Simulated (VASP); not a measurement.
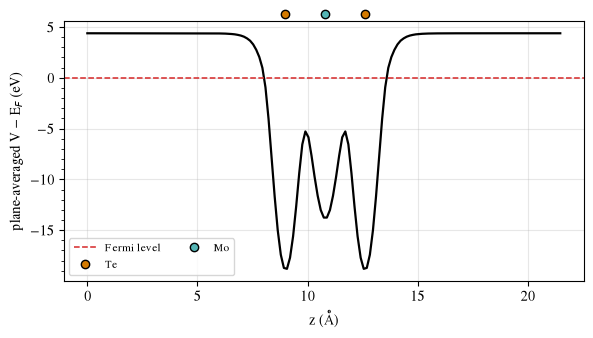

Figure. Te$_{2}$Mo. Plane average of the electrostatic potential energy of an electron across the slab. Circles mark the heights of the atoms.

Not relaxed (largest force 0.4 eV/Å).

All numbers below come from Kohn-Sham DFT of a periodic cell, HSE06, VASP PAW PBE potentials, recommended in VASP 6.6.1.

Core electrons are frozen (PAW), and the valence fields are smoothed inside the atomic spheres.

Q: How far above the Fermi level of the calculation is the vacuum level?

A: 4.4 eV. The slab has a gap, so the Fermi level lies inside it and this isn't a work function in the metallic sense.

Q: What are the slab's thickness and the vacuum gap?

A: The outermost nuclei are 3.6 Å apart, in 3 atomic planes; the vacuum between periodic images is 18.0 Å wide.

The VASP run behind this needed 23 min of wall time on one MPI rank of AMD EPYC 7R43 (Zen 3). Command: `mpirun -np 1 vasp_std > vasp.out`. The host was shared with other jobs.
